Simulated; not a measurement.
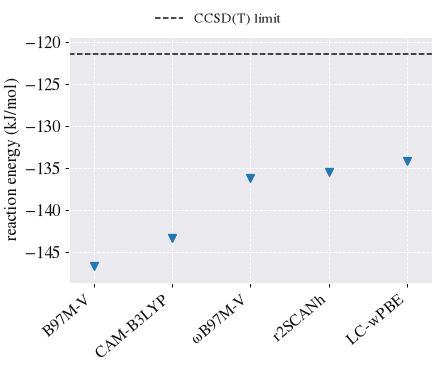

Electronic reaction energy of CH₄BClFGa (FC[B](Cl)[GaH2]) + H₂O (O) → CH₃BClFO (OB(Cl)CF) + GaH₃ ([GaH3]) (SMILES in brackets) at several levels (functionals in def2-TZVPP unless a basis is named), isolated molecules at PBE0-D4 triple-zeta geometries, minima by their frequencies, no zero-point or thermal terms. The line is frozen-core CCSD(T) at the basis limit (MP2 extrapolated from triple and quadruple zeta, plus CCSD(T) less MP2 in a smaller set). No dispersion term is added to CAM-B3LYP, r2SCANh and LC-wPBE. The limit lies 8.1 kJ/mol from CCSD(T)/def2-TZVPP, so the line itself is uncertain by a part of that.

**Which level comes closest to the line (CCSD(T) limit), and which misses most?**

Closest LC-wPBE (−134.2 kJ/mol), against −121.4 kJ/mol; farthest B97M-V (−146.7 kJ/mol).

**What range do the values span, the line included?**

From −146.7 kJ/mol (B97M-V) to −121.4 kJ/mol (CCSD(T) limit).

Known limits of this run: no scalar relativity up to krypton; outer-core shells are correlated without core-valence functions, which makes the correlated values less sure; one conformer of each flexible molecule.
